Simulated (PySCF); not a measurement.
# Excited-state calculation, with input and output: C4H5ClGe

System: C4H5ClGe, SMILES Cl[C]1=CC=[CH][GeH2]1.
Method: TDDFT LC-wPBE/def2-SVPD, vertical, gas phase, core orbitals frozen in the response (PySCF 2.14.0).

The geometry comes from this level: PBE0-D3(BJ)/def2-SVP.

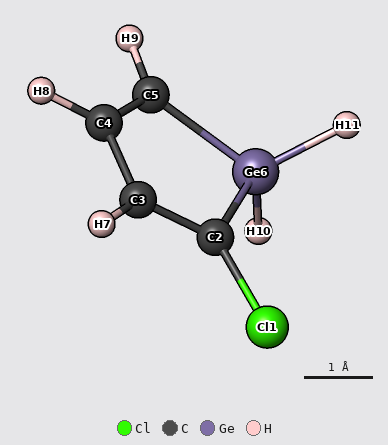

Fig. 1: The input geometry (ball-and-stick view, seen at a tilt; atoms are numbered from 1 in the order of the input). Sticks mark near contacts. Bond lengths as drawn: C–C 1.35 to 1.48 Å, C–Cl 1.72 Å, C–Ge 1.94 to 1.96 Å, C–H 1.09 to 1.10 Å and Ge–H 1.54 Å.

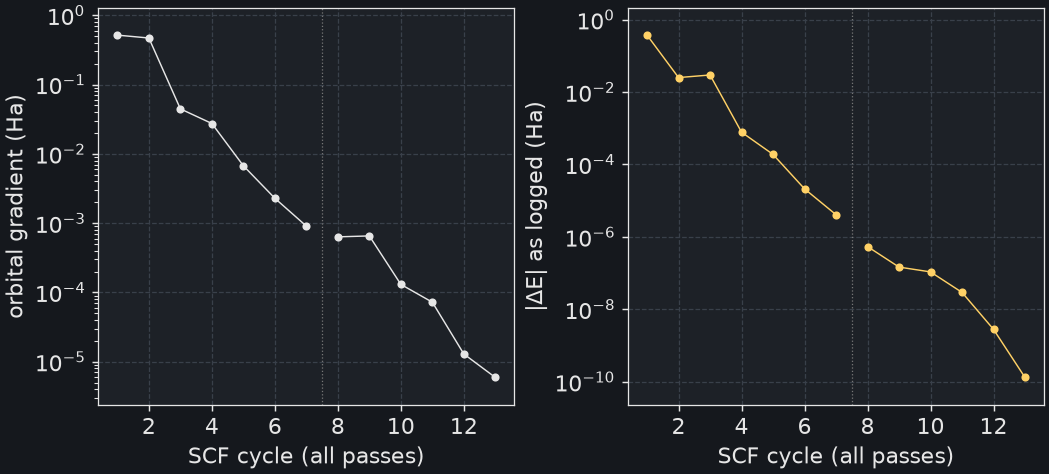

Fig. 2: Convergence of the self-consistent field: orbital gradient and size of the energy change against the SCF cycle. The dotted line marks the change from a coarse to the final integration grid. The first 7 cycles use a coarse grid, the final grid takes over at cycle 8, and the field converges after 13 cycles in all.

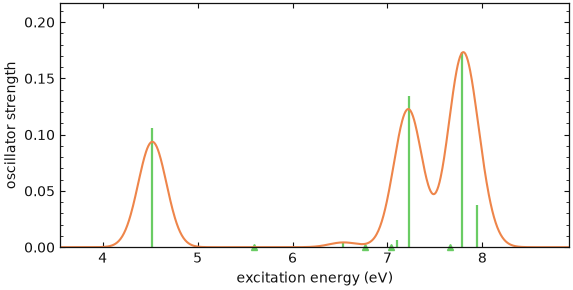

Fig. 3: Computed excitations as sticks (degenerate states added up, dark ones marked on the axis), with a Gaussian envelope of 0.35 eV full width at half maximum, scaled to the tallest. Of the 10 states the lowest lies at 4.52 eV (f = 0.106); the strongest line is at 7.78 eV, or 159 nm (f = 0.173).

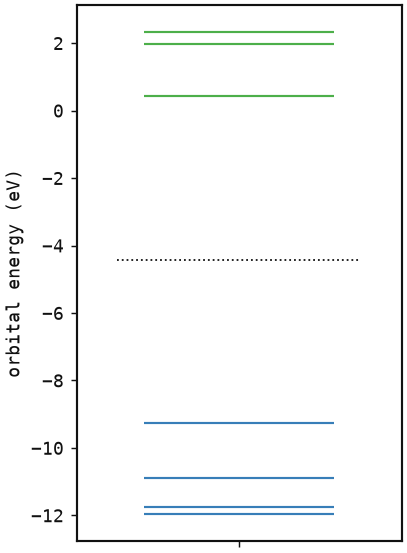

Fig. 4: Orbital energies near the frontier; the dotted line parts filled from empty levels, and levels within 0.02 eV of each other stand side by side. Highest filled −9.27 eV, lowest empty 0.44 eV, 9.71 eV apart.

These pictures come from the run below.

### Input
```
{"job": {"kind": "uv", "xc": "LC-wPBE", "basis": "def2-SVPD", "ip": true}, "charge": 0, "multiplicity": 1}
Cl    -5.073064    -3.768312    -2.083103
C     -3.565781    -3.079061    -1.632218
C     -2.455794    -3.792378    -1.357161
C     -1.254805    -3.019147    -0.988663
C     -1.330151    -1.672430    -0.948907
Ge    -3.143297    -1.176899    -1.429375
H     -2.425960    -4.885266    -1.399085
H     -0.333118    -3.564650    -0.756458
H     -0.481405    -1.039961    -0.683778
H     -3.957259    -0.501337    -0.315552
H     -3.288795    -0.392236    -2.741849
```

The first line tells a small driver script what to run in PySCF; the rest is the geometry in Å.

Launch command:
```bash
OMP_NUM_THREADS=1 python <driver script> task.json out
```

### The program's output
```
coarse grid: 46816 points
cycle   1  E = -2691.5132484798  dE =  3.741e-01  |g| = 5.166e-01  |ddm| = 5.867e+00
cycle   2  E = -2691.5383870630  dE = -2.514e-02  |g| = 4.694e-01  |ddm| = 1.856e+00
cycle   3  E = -2691.5680391656  dE = -2.965e-02  |g| = 4.457e-02  |ddm| = 9.569e-01
cycle   4  E = -2691.5688207215  dE = -7.816e-04  |g| = 2.741e-02  |ddm| = 1.704e-01
cycle   5  E = -2691.5690105222  dE = -1.898e-04  |g| = 6.733e-03  |ddm| = 8.008e-02
cycle   6  E = -2691.5690317548  dE = -2.123e-05  |g| = 2.286e-03  |ddm| = 2.526e-02
cycle   7  E = -2691.5690358602  dE = -4.105e-06  |g| = 9.064e-04  |ddm| = 8.962e-03
final grid: 96480 points
cycle   8  E = -2691.5689148999  dE = -5.406e-07  |g| = 6.342e-04  |ddm| = 5.509e-03
cycle   9  E = -2691.5689150463  dE = -1.465e-07  |g| = 6.542e-04  |ddm| = 2.202e-03
cycle  10  E = -2691.5689151542  dE = -1.079e-07  |g| = 1.307e-04  |ddm| = 9.290e-04
cycle  11  E = -2691.5689151835  dE = -2.928e-08  |g| = 7.227e-05  |ddm| = 8.278e-04
cycle  12  E = -2691.5689151863  dE = -2.794e-09  |g| = 1.294e-05  |ddm| = 2.537e-04
cycle  13  E = -2691.5689151864  dE = -1.310e-10  |g| = 5.933e-06  |ddm| = 5.741e-05
converged SCF energy = -2691.5689151864

Static polarisability (au): isotropic 85.595, principal 60.631 93.340 102.814

Singlet excitations
state   eV       nm        f      main configurations
  1   4.5233    274.1   0.10598   H->L 0.96
  2   5.5906    221.8   0.00000   H-1->L 0.88
  3   6.5346    189.7   0.00474   H-3->L 0.86
  4   6.7657    183.3   0.00021   H->L+3 0.60, H->L+11 0.13
  5   7.0377    176.2   0.00014   H->L+2 0.77, H->L+3 0.10
  6   7.0995    174.6   0.00620   H->L+1 0.75, H->L+4 0.08
  7   7.2225    171.7   0.13424   H-2->L 0.87
  8   7.6580    161.9   0.00109   H-5->L 0.77, H-7->L 0.11
  9   7.7805    159.4   0.17330   H->L+7 0.77, H-4->L 0.10
 10   7.9419    156.1   0.03716   H-1->L+3 0.43, H-1->L+11 0.12, H-1->L+4 0.10

Triplet excitations (Tamm-Dancoff, eV): 2.5546 4.5282 5.1765 5.9411
Vertical ionisation energy (delta-SCF) = 8.7645 eV
```

### Key numbers

- outcome: converged
- total energy: −2691.568915 hartree
- HOMO: −9.27 eV
- LUMO: 0.44 eV
- dipole moment: 1.79 D
- mean polarisability: 85.59 a.u.
- vertical ionisation energy: 8.76 eV
- lowest singlet excitation: 4.52 eV
- hardware: 1 CPU thread, shared host
- wall time: 74 s
- peak memory: 0.89 GiB

Spin–orbit coupling is left out, which matters for the heavy atoms.

Hardware used: one thread of Arm Neoverse V2. The machine was shared with other jobs.
